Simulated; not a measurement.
# Molecular dynamics, with input and output: Si2NH7O (part 1 of 2)

- system: Si2NH7O
- method: RKS B3LYP-D4/def2-SVP

One setting was made poor on purpose. It belongs to a series of runs on one base structure; here: dynamics from the start. Figures and captions count atoms from 1; the log counts them from 0 in places.

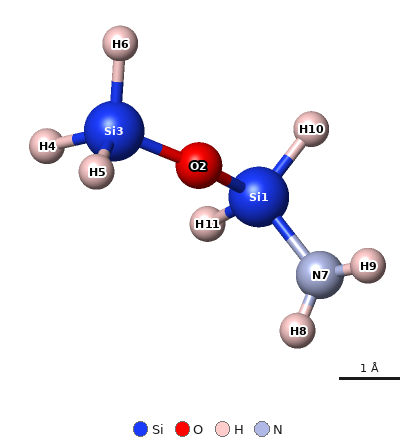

**Figure 1.** The input geometry (ball-and-stick view, seen at a tilt; atoms are numbered from 1 in the order of the input). Bond lengths as drawn: H–N 1.02 Å, H–Si 1.49 to 1.50 Å, N–Si 1.72 Å and O–Si 1.65 to 1.67 Å.

## The input
```yaml
crystal:
  periodic: [false, false, false]
  atoms:
    - { symbol: Si, position_ang: [-0.022133, 0.089633, -0.236023] }
    - { symbol: O, position_ang: [-0.387509, 0.005024, 1.387705] }
    - { symbol: Si, position_ang: [-1.31185, -0.439871, 2.682664] }
    - { symbol: H, position_ang: [-2.231717, -1.561141, 2.317608] }
    - { symbol: H, position_ang: [-0.42258, -0.88764, 3.792914] }
    - { symbol: H, position_ang: [-2.127489, 0.716501, 3.157063] }
    - { symbol: "N", position_ang: [1.651873, -0.060442, -0.595202] }
    - { symbol: H, position_ang: [2.127218, -0.953162, -0.503188] }
    - { symbol: H, position_ang: [2.2889, 0.70894, -0.411765] }
    - { symbol: H, position_ang: [-0.456777, 1.425947, -0.723761] }
    - { symbol: H, position_ang: [-0.738037, -1.024488, -0.918615] }
basis:
  gaussian: { orbitals: def2-SVP }
hamiltonian:
  xc: b3lyp
  dispersion: d4
md:
  timestep: 2.0
  n_steps: 40
  ensemble: nve
  temperature: 300.0
  initial_velocities: maxwell_boltzmann
  seed: 143402
```

Launch command:
```bash
dft run input.yaml --threads 2 --pin off --max-ram 3072MiB --backend cpu --events-out ev --progress --plain --runs-dir out
```

## What the program printed
```
Engine: dft, aarch64-unknown-linux-gnu
Functional definition: B3LYP
  parameter a0 = 0.2
  parameter ax = 0.72
  parameter ac = 0.81
  exchange = (1 - a0 - ax)*slater_x + ax*b88_x + a0*exact_x
  correlation = (1 - ac)*vwn_rpa_c + ac*lyp_c
1027 factors; integrals over basis functions are off by at most 3.6e-4 eV
mean field evaluation 1: about -19393.3607 eV, gradient 7.0e1 eV
mean field evaluation 2: about -19376.1698 eV, gradient 1.1e2 eV
mean field evaluation 4: about -19402.3794 eV, gradient 7.7e0 eV
mean field evaluation 8: about -19402.4968 eV, gradient 2.1e-2 eV
mean field -19402.49682642 eV, -713.0286068862 hartree, gradient 3.6e-5 eV, S^2 0.000000; 0 other end points of the search recorded, 0 dependent functions left out
the calculation of the forces begins
reference -19402.49712769 eV, -713.0286179577 hartree; 25, 25 occupied and 74, 74 virtual orbitals, 1027 factors
md step     0: t =     0.00 fs  T =   300.0 K  F+E_penalty+E_count = -19402.83596963 eV  E_kin = 0.349002 eV  conserved = -19402.48696763 eV  (23 SCF iters)
these checks for a lower state are left out or cut short: starts, cluster_reference, orbital_swaps, neighbouring_geometries, increment
1027 factors; integrals over basis functions are off by at most 3.9e-4 eV
mean field evaluation 16: about -19402.3572 eV, gradient 3.8e-2 eV
mean field -19402.36064203 eV, -713.0236022021 hartree, gradient 4.1e-5 eV, S^2 0.000000; 0 other end points of the search recorded, 0 dependent functions left out
[... from here on the field's lines of each further geometry are left out, up to the last ...]
md step     1: t =     2.00 fs  T =   211.1 K  F+E_penalty+E_count = -19402.70070477 eV  E_kin = 0.245534 eV  conserved = -19402.45517117 eV  (23 SCF iters, 5 dispersion substeps)
md step     2: t =     4.00 fs  T =   162.1 K  F+E_penalty+E_count = -19402.65094241 eV  E_kin = 0.188625 eV  conserved = -19402.46231769 eV  (24 SCF iters, 5 dispersion substeps)
md step     3: t =     6.00 fs  T =   161.1 K  F+E_penalty+E_count = -19402.65060076 eV  E_kin = 0.187357 eV  conserved = -19402.46324339 eV  (24 SCF iters, 5 dispersion substeps)
md step     4: t =     8.00 fs  T =   131.6 K  F+E_penalty+E_count = -19402.62816334 eV  E_kin = 0.153067 eV  conserved = -19402.47509603 eV  (24 SCF iters, 5 dispersion substeps)
md step     5: t =    10.00 fs  T =    54.5 K  F+E_penalty+E_count = -19402.51019769 eV  E_kin = 0.063371 eV  conserved = -19402.44682684 eV  (23 SCF iters, 5 dispersion substeps)
md step     6: t =    12.00 fs  T =   110.3 K  F+E_penalty+E_count = -19402.59384058 eV  E_kin = 0.128275 eV  conserved = -19402.46556582 eV  (24 SCF iters, 5 dispersion substeps)
md step     7: t =    14.00 fs  T =   191.8 K  F+E_penalty+E_count = -19402.69009713 eV  E_kin = 0.223116 eV  conserved = -19402.46698148 eV  (23 SCF iters, 5 dispersion substeps)
md step     8: t =    16.00 fs  T =   204.7 K  F+E_penalty+E_count = -19402.71761265 eV  E_kin = 0.238123 eV  conserved = -19402.47948955 eV  (24 SCF iters, 5 dispersion substeps)
md step     9: t =    18.00 fs  T =   146.7 K  F+E_penalty+E_count = -19402.61899706 eV  E_kin = 0.170698 eV  conserved = -19402.44829911 eV  (24 SCF iters, 5 dispersion substeps)
md step    10: t =    20.00 fs  T =   196.7 K  F+E_penalty+E_count = -19402.70610318 eV  E_kin = 0.228778 eV  conserved = -19402.47732559 eV  (24 SCF iters, 5 dispersion substeps)
md step    11: t =    22.00 fs  T =   181.0 K  F+E_penalty+E_count = -19402.67911744 eV  E_kin = 0.210512 eV  conserved = -19402.46860588 eV  (23 SCF iters, 5 dispersion substeps)
md step    12: t =    24.00 fs  T =   111.2 K  F+E_penalty+E_count = -19402.59374507 eV  E_kin = 0.129355 eV  conserved = -19402.46438976 eV  (24 SCF iters, 5 dispersion substeps)
md step    13: t =    26.00 fs  T =    89.4 K  F+E_penalty+E_count = -19402.55807805 eV  E_kin = 0.103977 eV  conserved = -19402.45410099 eV  (24 SCF iters, 5 dispersion substeps)
md step    14: t =    28.00 fs  T =   166.3 K  F+E_penalty+E_count = -19402.66570698 eV  E_kin = 0.193509 eV  conserved = -19402.47219769 eV  (24 SCF iters, 5 dispersion substeps)
md step    15: t =    30.00 fs  T =   192.2 K  F+E_penalty+E_count = -19402.69952098 eV  E_kin = 0.223607 eV  conserved = -19402.47591436 eV  (23 SCF iters, 5 dispersion substeps)
md step    16: t =    32.00 fs  T =   145.7 K  F+E_penalty+E_count = -19402.62733586 eV  E_kin = 0.169464 eV  conserved = -19402.45787147 eV  (24 SCF iters, 5 dispersion substeps)
md step    17: t =    34.00 fs  T =   175.5 K  F+E_penalty+E_count = -19402.67003698 eV  E_kin = 0.204223 eV  conserved = -19402.46581410 eV  (24 SCF iters, 5 dispersion substeps)
md step    18: t =    36.00 fs  T =   217.6 K  F+E_penalty+E_count = -19402.73034887 eV  E_kin = 0.253169 eV  conserved = -19402.47717971 eV  (24 SCF iters, 5 dispersion substeps)
md step    19: t =    38.00 fs  T =   157.1 K  F+E_penalty+E_count = -19402.65104578 eV  E_kin = 0.182798 eV  conserved = -19402.46824734 eV  (24 SCF iters, 5 dispersion substeps)
md step    20: t =    40.00 fs  T =    90.0 K  F+E_penalty+E_count = -19402.55842678 eV  E_kin = 0.104717 eV  conserved = -19402.45370934 eV  (24 SCF iters, 5 dispersion substeps)
md step    21: t =    42.00 fs  T =   124.2 K  F+E_penalty+E_count = -19402.61276143 eV  E_kin = 0.144513 eV  conserved = -19402.46824804 eV  (24 SCF iters, 5 dispersion substeps)
md step    22: t =    44.00 fs  T =   149.7 K  F+E_penalty+E_count = -19402.64682674 eV  E_kin = 0.174128 eV  conserved = -19402.47269881 eV  (24 SCF iters, 5 dispersion substeps)
md step    23: t =    46.00 fs  T =   107.6 K  F+E_penalty+E_count = -19402.59162235 eV  E_kin = 0.125142 eV  conserved = -19402.46647997 eV  (23 SCF iters, 5 dispersion substeps)
md step    24: t =    48.00 fs  T =   101.1 K  F+E_penalty+E_count = -19402.56784356 eV  E_kin = 0.117573 eV  conserved = -19402.45027016 eV  (24 SCF iters, 5 dispersion substeps)
md step    25: t =    50.00 fs  T =   199.4 K  F+E_penalty+E_count = -19402.71464127 eV  E_kin = 0.231933 eV  conserved = -19402.48270806 eV  (23 SCF iters, 5 dispersion substeps)
md step    26: t =    52.00 fs  T =   184.6 K  F+E_penalty+E_count = -19402.67864517 eV  E_kin = 0.214701 eV  conserved = -19402.46394429 eV  (24 SCF iters, 5 dispersion substeps)
md step    27: t =    54.00 fs  T =   143.2 K  F+E_penalty+E_count = -19402.63038240 eV  E_kin = 0.166617 eV  conserved = -19402.46376570 eV  (24 SCF iters, 5 dispersion substeps)
md step    28: t =    56.00 fs  T =   146.5 K  F+E_penalty+E_count = -19402.62350528 eV  E_kin = 0.170393 eV  conserved = -19402.45311209 eV  (24 SCF iters, 5 dispersion substeps)
md step    29: t =    58.00 fs  T =   211.5 K  F+E_penalty+E_count = -19402.72802162 eV  E_kin = 0.246013 eV  conserved = -19402.48200853 eV  (24 SCF iters, 5 dispersion substeps)
md step    30: t =    60.00 fs  T =   160.6 K  F+E_penalty+E_count = -19402.64781866 eV  E_kin = 0.186825 eV  conserved = -19402.46099317 eV  (24 SCF iters, 5 dispersion substeps)
md step    31: t =    62.00 fs  T =   123.7 K  F+E_penalty+E_count = -19402.60240776 eV  E_kin = 0.143890 eV  conserved = -19402.45851744 eV  (24 SCF iters, 5 dispersion substeps)
md step    32: t =    64.00 fs  T =   168.3 K  F+E_penalty+E_count = -19402.65861882 eV  E_kin = 0.195738 eV  conserved = -19402.46288114 eV  (24 SCF iters, 5 dispersion substeps)
md step    33: t =    66.00 fs  T =   209.1 K  F+E_penalty+E_count = -19402.72532598 eV  E_kin = 0.243296 eV  conserved = -19402.48203012 eV  (24 SCF iters, 5 dispersion substeps)
md step    34: t =    68.00 fs  T =   131.7 K  F+E_penalty+E_count = -19402.60369694 eV  E_kin = 0.153175 eV  conserved = -19402.45052176 eV  (24 SCF iters, 5 dispersion substeps)
md step    35: t =    70.00 fs  T =   133.6 K  F+E_penalty+E_count = -19402.62029115 eV  E_kin = 0.155414 eV  conserved = -19402.46487691 eV  (24 SCF iters, 5 dispersion substeps)
md step    36: t =    72.00 fs  T =   174.0 K  F+E_penalty+E_count = -19402.66599707 eV  E_kin = 0.202396 eV  conserved = -19402.46360091 eV  (24 SCF iters, 5 dispersion substeps)
md step    37: t =    74.00 fs  T =   184.4 K  F+E_penalty+E_count = -19402.69627746 eV  E_kin = 0.214553 eV  conserved = -19402.48172474 eV  (24 SCF iters, 5 dispersion substeps)
md step    38: t =    76.00 fs  T =    89.5 K  F+E_penalty+E_count = -19402.55182682 eV  E_kin = 0.104168 eV  conserved = -19402.44765913 eV  (24 SCF iters, 5 dispersion substeps)
md step    39: t =    78.00 fs  T =   117.8 K  F+E_penalty+E_count = -19402.60574867 eV  E_kin = 0.136983 eV  conserved = -19402.46876528 eV  (24 SCF iters, 5 dispersion substeps)
the calculation of the forces begins
reference -19402.33081605 eV, -713.0225061177 hartree; 25, 25 occupied and 74, 74 virtual orbitals, 1027 factors
1027 factors; integrals over basis functions are off by at most 3.7e-4 eV
mean field -19402.33051210 eV, -713.0224949477 hartree, gradient 4.3e-5 eV, S^2 0.000000; 1 other end points of the search recorded, 0 dependent functions left out
the calculation of the forces begins
reference -19402.33081605 eV, -713.0225061177 hartree; 25, 25 occupied and 74, 74 virtual orbitals, 1027 factors
md step    40: t =    80.00 fs  T =   168.8 K  F+E_penalty+E_count = -19402.66850763 eV  E_kin = 0.196314 eV  conserved = -19402.47219366 eV  (24 SCF iters, 5 dispersion substeps)
```

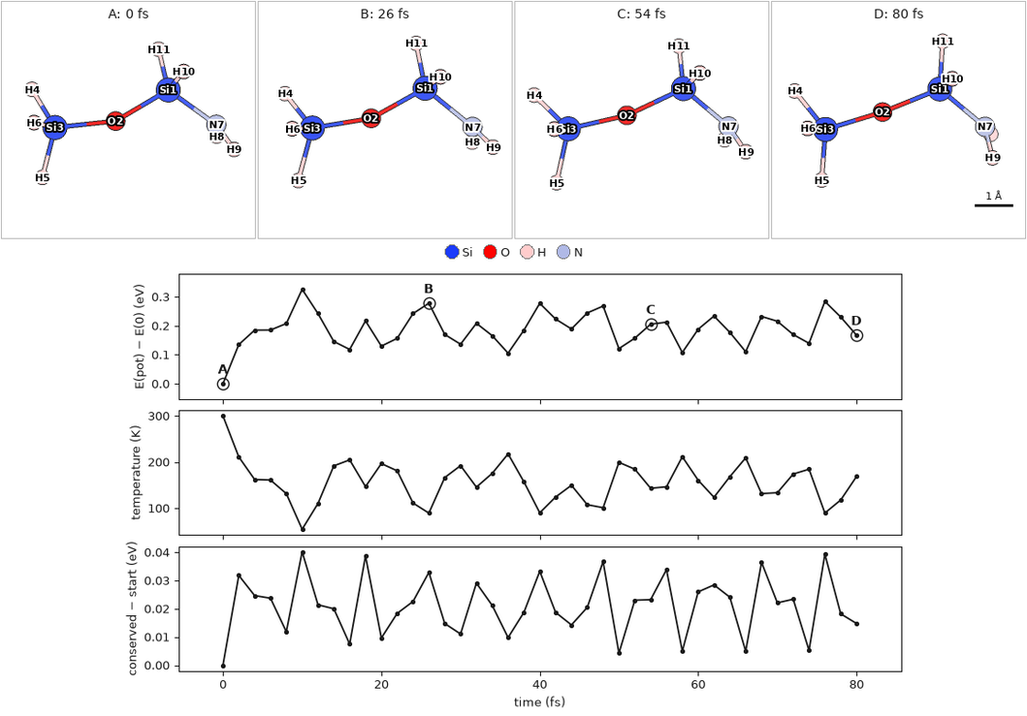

**Figure 2.** Frames of the molecular dynamics (ball-and-stick, seen at a tilt) above the curves, on which the letters mark them. The trajectory kept here has 41 frames over 80 fs. The temperature starts at 300 K, ranges from 54 to 300 K and averages 149 K over the second half. The potential energy ends 0.167 eV above its first value. The conserved quantity stays within 0.04 eV. After an unweighted best fit of the last frame on the first, the root-mean-square displacement is 0.24 Å, and H11 has moved furthest (0.39 Å).

```
Total energy: -19402.66881158 eV, -713.0349272243 hartree
Atom 0 at    -0.002685     0.093023    -0.270363 Å, force    -1.189899     0.752711    -0.088362 eV/Å
Atom 1 at    -0.558705    -0.199586     1.276638 Å, force     0.605238     0.076382    -1.147896 eV/Å
Atom 2 at    -1.256557    -0.384235     2.730823 Å, force    -0.730413    -0.115053     0.234788 eV/Å
Atom 3 at    -2.369346    -1.366088     2.543279 Å, force     0.162702    -0.222151     0.306577 eV/Å
Atom 4 at    -0.188500    -0.795031     3.678237 Å, force    -0.128440    -0.117864     0.221939 eV/Å
Atom 5 at    -1.957263     0.843738     3.221648 Å, force     0.256787     0.107035     0.005015 eV/Å
Atom 6 at     1.667895    -0.007106    -0.515948 Å, force     1.065939     1.463396     0.764492 eV/Å
Atom 7 at     2.161960    -0.868647    -0.597332 Å, force     0.449627    -0.798440    -0.064270 eV/Å
Atom 8 at     2.251311     0.707439    -0.018302 Å, force    -0.588597    -0.900909    -0.661346 eV/Å
Atom 9 at    -0.356992     1.520638    -0.544052 Å, force     0.006298    -0.066626     0.058906 eV/Å
Atom 10 at    -0.689509    -0.755265    -1.296666 Å, force     0.090758    -0.178481     0.370156 eV/Å
Dipole moment:     0.347363    -0.103423     0.096342 e Å
```

## Trajectory as extended XYZ (Å, eV, eV/Å), 19 of the 41 frames kept, from step=0 to step=40
```
11
Properties=species:S:1:pos:R:3:forces:R:3 step=0 time_fs=0.0 energy=-19402.83597 temperature=300.0
Si   -0.0221    0.0896   -0.2360   -0.0070   0.0075   0.0075
O    -0.3875    0.0050    1.3877    0.0044   0.0061  -0.0084
Si   -1.3118   -0.4399    2.6827   -0.0073  -0.0113   0.0104
H    -2.2317   -1.5611    2.3176    0.0136   0.0191   0.0048
H    -0.4226   -0.8876    3.7929   -0.0076   0.0018  -0.0072
H    -2.1275    0.7165    3.1571    0.0016  -0.0127  -0.0074
N     1.6519   -0.0604   -0.5952    0.0106  -0.0055  -0.0057
H     2.1272   -0.9532   -0.5032   -0.0035   0.0006  -0.0008
H     2.2889    0.7089   -0.4118   -0.0050  -0.0028   0.0035
H    -0.4568    1.4259   -0.7238   -0.0028  -0.0089   0.0010
H    -0.7380   -1.0245   -0.9186    0.0031   0.0061   0.0022
11
Properties=species:S:1:pos:R:3:forces:R:3 step=2 time_fs=4.0 energy=-19402.65094 temperature=162.1
Si   -0.0132    0.0845   -0.2337   -0.7484   1.2476  -0.2306
O    -0.3875   -0.0002    1.3635   -0.3929  -0.3327   1.0303
Si   -1.3065   -0.4444    2.6917   -0.5588   1.0954  -2.0645
H    -2.2853   -1.4786    2.3263   -0.1106  -0.5209  -0.0297
H    -0.4260   -0.8227    3.7167    1.0294  -0.6201   1.3990
H    -2.1208    0.7194    3.0834   -0.1176   0.3039   0.2900
N     1.6282   -0.0601   -0.5791    1.3386  -0.3056  -0.1604
H     2.1648   -0.9298   -0.4964   -0.2732   0.3885  -0.0120
H     2.2125    0.7535   -0.3998    0.0895  -0.1430  -0.0596
H    -0.4164    1.4628   -0.7350    0.1337  -0.4249   0.2074
H    -0.7591   -0.9347   -0.9396   -0.3895  -0.6883  -0.3698
11
Properties=species:S:1:pos:R:3:forces:R:3 step=4 time_fs=8.0 energy=-19402.62816 temperature=131.6
Si   -0.0084    0.0852   -0.2329   -1.7299   0.0630  -0.9991
O    -0.3912   -0.0085    1.3489   -0.6193  -0.5297   1.5869
Si   -1.3033   -0.4436    2.6911    0.4201   0.6086  -0.4195
H    -2.3476   -1.4654    2.3333    0.4183  -0.1848   0.1592
H    -0.3127   -0.8347    3.8068   -0.7440   0.0667  -0.5730
H    -2.1262    0.7600    3.0505    0.2286  -0.1082   0.2705
N     1.6163   -0.0611   -0.5650    1.5218   0.4175  -0.3105
H     2.1876   -0.8848   -0.4885    0.1554  -0.3647   0.0604
H     2.1579    0.7852   -0.3946    0.1418  -0.2014  -0.1048
H    -0.3592    1.4447   -0.7184   -0.0749   0.1210   0.0461
H    -0.8258   -0.9312   -1.0039    0.2822   0.1121   0.2839
```

Timing: the B3LYP-D4/def2-SVP dynamics run behind this (11 atoms in its input) took 90 s (wall time) on 2 threads of Arm Neoverse V1, with a peak memory of 0.2 GiB. The host was shared, and the program was a development build.
